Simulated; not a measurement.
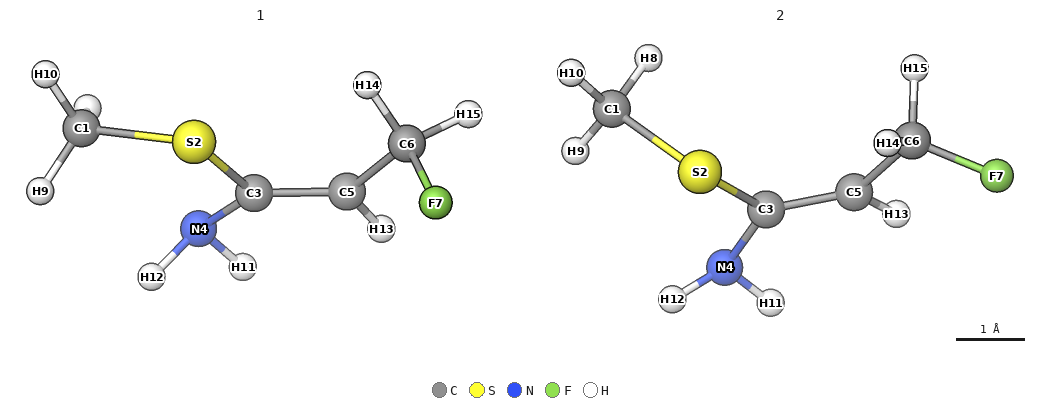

Two geometries of C₄H₈FNS, drawn at one scale. One is the start of a relaxation, the other its converged end. Style: ball-and-stick. Shown from a free direction.

Method: RKS PBE-D4/STO-3G. Set-up: no spin polarisation; force threshold 0.02 eV/Å; at most 40 steps.

Which geometry has the lower energy?

Structure 1 is the relaxed one. The run prepares the start of a later molecular dynamics calculation, from a guessed geometry. The largest move after the best rigid fit is that of H15, 1.30 Å. By element the largest moves are H 1.30 Å, F 1.27 Å, N 0.60 Å, S 0.49 Å, C 0.34 Å. Near-neighbour distances that change, for instance: C1–H9 1.026 → 1.108 Å, N4–H11 0.981 → 1.063 Å, C6–F7 1.352 → 1.426 Å, C3–N4 1.413 → 1.466 Å. Among the angles between lasting bonds that change: H11–N4–H12 118.6° → 105.1°, C6–C5–H13 110.0° → 117.6°, C5–C6–H14 114.8° → 108.6°. Among other motions, groups turn about C5–C6 by about 55°, S2–C3 by about 40°. After 24 accepted moves (27 points after the start) the energy has fallen by 112.7 kJ/mol. The largest force component goes from 3.7 to 0.012 eV/Å. The line search rejected the trial steps at points 8, 14, 22 of the run, counted from 0. Cost: 96 s on 1 thread of Arm Neoverse V1 (shared host), peak memory 0.14 GiB.

Limits of the set-up: STO-3G is a minimal basis, so the numbers are rough.
